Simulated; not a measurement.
# Electroresistance of Re/BeO/Ir, part 4 of 7

Aim: does the conductance of Re/BeO/Ir change when the barrier's polarity is reversed? The lower electrode is Re hcp(0001), the upper one Ir fcc(111); the barrier is BeO wurtzite(0001) (whole bilayers). In the first transport cell, after relaxation, the nearest pair of electrode and barrier is Re–O at 2.18 Å, along the normal, at the lower face and Ir–Be at 2.51 Å, along the normal, at the upper one. All share a net of side 2.77 Å, which strains the lower electrode by +0.0 %, the upper one by +1.2 % and the barrier by +2.2 %, against typed lattice constants near PBE's. The first steps treat the bulk electrodes alone.

PBE DFT, plane waves, PAW files (the session's first sound run).

So far, transmission at the Fermi level (a spin, zone mean): step 5 (transmission over a wide range of energy, polarity O face …) 9.1e-5. Also channels of the lower lead: step 5 1.31.

**6. Conductance, polarity O face on the lower electrode, gap between the electrodes 11.72 Å**

Level of this step: PBE DFT, plane waves, PAW files; ballistic transmission by layer matching between semi-infinite leads.

The conductance needs T(E) within ten thermal energies of the Fermi level, on steps under 1.5 kT, and a finer mesh (36×36), since the current can rest on few wavevectors.

Contents of input.yaml:

```yaml
crystal:
  lattice:
    - [2.77, 0.0, 0.0]
    - [-1.385, 2.3988903685, 0.0]
    - [0.0, 0.0, 63.5785143052]
  atoms:
    - { symbol: Re, position: [0.0, 0.0, 0.1101000877] }
    - { symbol: Re, position: [0.33333333, 0.66666667, 0.1453875312] }
    - { symbol: Re, position: [0.0, 0.0, 0.1806749746] }
    - { symbol: Re, position: [0.33333333, 0.66666667, 0.2159624181] }
    - { symbol: Re, position: [0.0, 0.0, 0.2512498615] }
    - { symbol: Re, position: [0.33333333, 0.66666667, 0.286537305] }
    - { symbol: Re, position: [0.0, 0.0, 0.3218247485] }
    - { symbol: Re, position: [0.33333333, 0.66666667, 0.3571121919] }
    - { symbol: Re, position: [0.0, 0.0, 0.3923996354] }
    - { symbol: Re, position: [0.33333333, 0.66666667, 0.4276870789] }
    - { symbol: Re, position: [0.0, 0.0, 0.4612117573] }
    - { symbol: O, position: [0.0, 0.0, 0.4954817487] }
    - { symbol: Be, position: [0.33333333, 0.66666667, 0.5028591701] }
    - { symbol: O, position: [0.33333333, 0.66666667, 0.5294119873] }
    - { symbol: Be, position: [0.0, 0.0, 0.5373620782] }
    - { symbol: O, position: [0.0, 0.0, 0.5637620952] }
    - { symbol: Be, position: [0.33333333, 0.66666667, 0.5716981249] }
    - { symbol: O, position: [0.33333333, 0.66666667, 0.598177155] }
    - { symbol: Be, position: [0.0, 0.0, 0.606047417] }
    - { symbol: Ir, position: [0.0, 0.0, 0.6455859516] }
    - { symbol: Ir, position: [0.33333333, 0.66666667, 0.6801723227] }
    - { symbol: Ir, position: [0.66666667, 0.33333333, 0.715126921] }
    - { symbol: Ir, position: [0.0, 0.0, 0.7500815193] }
    - { symbol: Ir, position: [0.33333333, 0.66666667, 0.7850361175] }
    - { symbol: Ir, position: [0.66666667, 0.33333333, 0.8199907158] }
    - { symbol: Ir, position: [0.0, 0.0, 0.8549453141] }
    - { symbol: Ir, position: [0.33333333, 0.66666667, 0.8898999123] }
kpoints:
  mp_grid: { grid: [12, 12, 1] }
scf:
  occupations: { method: fermi_dirac, width: 0.1 }
  max_iter: 150
hamiltonian:
  xc: pbe
output:
  transmission:
    kmesh: [36, 36]
    e_range: [-0.26, 0.27]
    de: 0.0375
    leads: [[4, 6], [23, 24]]
```

Command:

```bash
dft run input.yaml --threads 4 --pin off --max-ram 12288MiB --backend cpu --events-out ev --progress --plain --runs-dir out
```

Numbers of over 12 decimals in the logs are rounded to 6 here.

Output:

```text
[...]
Crystal: 27 atoms, lattice volume = 422.475 Å³
Basis set: ecut = 420 eV, 8289 PW (Γ)
Bands: 200, of which v1, the nominal top of the filled ones, is band 167 counted from 1 (166 counted from 0)
Symmetry: 6 space group operations
[...]
k-points: 19 of 144 (time reversal used)
[...]
SCF iter   1: F=—  HF=-217683.084913 eV  |F-HF|=—  |Δ(HF+E_count)|=         —  Δρ=4.26e-2  dr2=2.42e3  ethr=1.77e-3  ⟨swp⟩=7.2  Hψ=15478  notcnv=0  defer=21
[...]
SCF iter  10: F=-217680.055704 eV  HF=-217680.055704 eV  |F-HF|=6.02e-8  |Δ(HF+E_count)|=   2.01e-8  Δρ=2.56e-6  dr2=7.58e-8  ethr=3.00e-11  ⟨swp⟩=10.7  Hψ=11876  notcnv=0
SCF 1 converged in 10 iterations: F = -217680.055704 eV  dr2 = 7.58e-8
[...]
transmission: 788 of 7874 steps passed
transmission: 1575 of 7874 steps passed
[...]
transmission: 7874 of 7874 steps passed
SCF converged after 10 iterations
Free energy (F): -217680.055704 eV
[...]
Internal energy: -217679.464253 eV  (E = F + TS)
E sigma→0 (E₀):  -217679.759978 eV
Entropy (-TS):   -0.591451 eV (-21.906 meV/atom)
Fermi energy:    16.106765 eV
[...]
--- Band table (eV; the first three rows and the last of 19) ---
  k-point 0: bands = [... 163 lower, 15.0373, 15.0782, 15.0782, 15.2307, 15.2307, 15.2392, 15.2392, 15.3356, ... 29 higher]
  k-point 1: bands = [... 163 lower, 15.0907, 15.1041, 15.1058, 15.1413, 15.2527, 15.2781, 15.2915, 15.3161, ... 29 higher]
  k-point 2: bands = [... 163 lower, 15.1740, 15.2306, 15.3028, 15.3072, 15.3533, 15.3963, 15.4506, 15.5545, ... 29 higher]
  k-point 18: bands = [... 163 lower, 16.0999, 16.1917, 16.3675, 16.3836, 16.4546, 16.6031, 16.6397, 16.6533, ... 29 higher]
--- Transmission ---
  basis      : 61 plane waves across, 62 finite elements along
  points     : 127, standing for a mesh of 36 x 36
  filling    : by the input's occupations and mesh, since the crystals that have channels conduct as metals do. If one of these is a semiconductor, that mesh has misplaced its level
[...]
filled         : 14.2 meV over the level at which it is neutral
    channels       : 1.319444e0 a spin
    conductance    : 1.5192e15 S/m² at 300 K; may be off by some 0.0 % by where its bands' edges are placed, 3.4 % from the k-mesh, 0.1 % from the distance to neutral
    slowest decay  : 0.0067 /Å at (0.0833, 0.0000)
[...]
filled         : 14.5 meV under the level at which it is neutral
    channels       : 1.598765e0 a spin
[...]
slowest decay  : 0.0382 /Å at (0.4167, 0.1667)
  junction   : crystal 0 to crystal 1, 17.79 to 48.10 Å
    transmission   : 6.723940e-5 a spin
    conductance    : 8.8184e10 S/m² at 300 K (9.9693e10 on every other point, 8.8315e10 on every other energy)
    error estimate : 0.1 % from the energy spacing and 3.4 % from band edges of the leads and from resonances (wavevectors taken as independent; lower de), 24.3 % from the k-mesh, 119.1 % from the steps of its leads' Hamiltonians or their offsets (lay more layers), 6.0 % from the distance to neutral
    resistance     : 1.1339e1 Ω µm² beyond half of each lead's own
```

It took 5.4 min on 4 threads of Arm Neoverse V1, shared host; peak memory 2.5 GiB.

Numbers from this step:

```yaml
transmission_at_the_fermi_level_a_spin_zone_mean: 6.72e-5
channels_of_the_lower_lead: 1.319
channels_of_the_upper_lead: 1.599
ballistic_conductance_of_the_lower_lead: 1.52e15 S/m²
ballistic_conductance_of_the_upper_lead: 1.86e15 S/m²
junction_conductance: 8.82e10 S/m²
error_estimates_by_source_in_the_log_s_order: 0.1, 3.4, 24.3, 119.1, 6 %
resistance_area_product_beyond_the_leads: 11.34 Ω um²
```

One spin. Table of transmission, zone mean by energy, zero at the Fermi level:

```
energy (eV)  transmission, zone mean
     -0.260                   1.3e-4
     -0.223                   1.0e-4
     -0.185                   8.0e-5
     -0.147                   9.4e-5
     -0.110                   1.0e-4
     -0.072                   1.1e-4
     -0.035                   8.3e-5
      0.003                   6.7e-5
      0.040                   7.5e-5
      0.077                   4.8e-5
      0.115                   4.1e-5
      0.152                   3.4e-5
      0.190                   4.7e-5
      0.228                   4.5e-5
      0.265                   5.0e-5
```

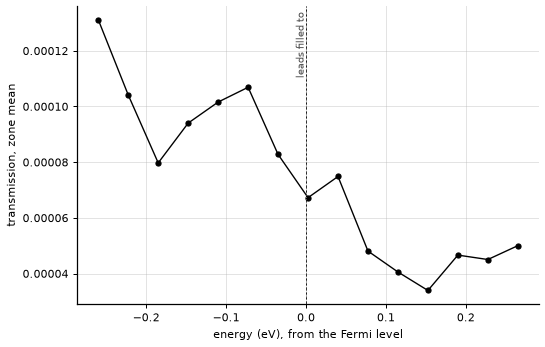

Transmission, zone mean, plotted against energy.

One spin. Open channels, zone mean against energy, zero at the Fermi level:

```csv
energy (eV),lower lead,upper lead
-0.260,1.35,1.51
-0.223,1.36,1.53
-0.185,1.35,1.55
-0.147,1.35,1.54
-0.110,1.29,1.56
-0.072,1.29,1.59
-0.035,1.31,1.59
0.003,1.32,1.60
0.040,1.30,1.58
0.077,1.35,1.58
0.115,1.26,1.62
0.152,1.29,1.63
0.190,1.31,1.67
0.228,1.30,1.68
0.265,1.30,1.70
```

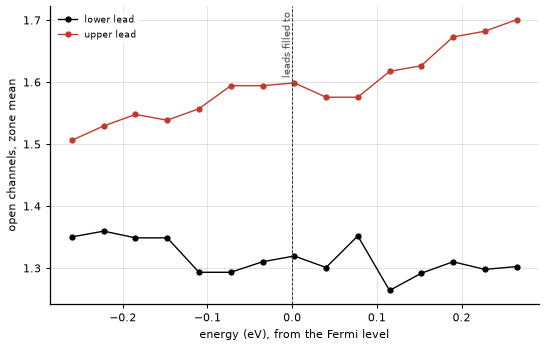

Open channels, zone mean, plotted against energy.

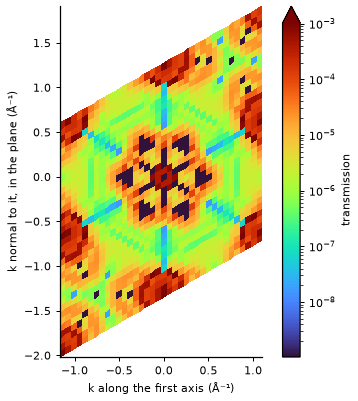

Transmission over k1 and k2. At 0.0025 eV from the Fermi level; zeros and values more than six decades under the largest are shown at that floor.

G = 8.8e10 S/m² (1/G = 11.3 Ω µm²). The largest error estimate is 119 %, from the leads' potential steps. In the worse lead the potential repeats within 81 meV, which the program flags as too much for a lead, so G carries that doubt. By hand, Landauer's formula with T at one energy: G = (e²/h) ΣT / A = 3.874e-5 S × 1.3e-4 / 6.645 Å² = 7.8e10 S/m², with T summed over both spins. The printed value averages T over the Fermi window and is 1.1 times this.

(Continued in part 5 of 7.)

[Logs are printed without paths, hosts, clocks, repeated set-up lines and the standing remarks that a program may print on its own settings, such as how far it seeks lower states.]

[Hosts, paths, dates, database ids (printed as entryN), source tags and the programs' standing remarks are cut or masked in the printed files.]
